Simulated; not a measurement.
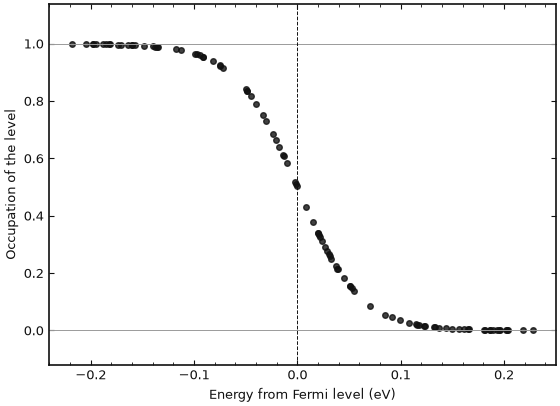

Occupations of the one-electron levels of the k mesh against their energy, from a run on TaPt2N3, space group Cmmm (No. 65), 6 atoms in the cell, LaAl2Cu3-65 type type, with the program.

Q: Which smearing scheme was used (Fermi-Dirac, Gaussian, Methfessel-Paxton or cold), and about what width?

A: Fermi-Dirac smearing with a width of 0.03 eV. The occupations stay between 0 and 1 and have long exponential tails; the slope at the Fermi level is 1/(4 × width).

Cost: the r2SCAN+rVV10 single point behind this (6 atoms in its input) took 47 s on 2 threads of Arm Neoverse N1, with a peak memory of 0.72 GiB. The host was shared, and the program was a development build.
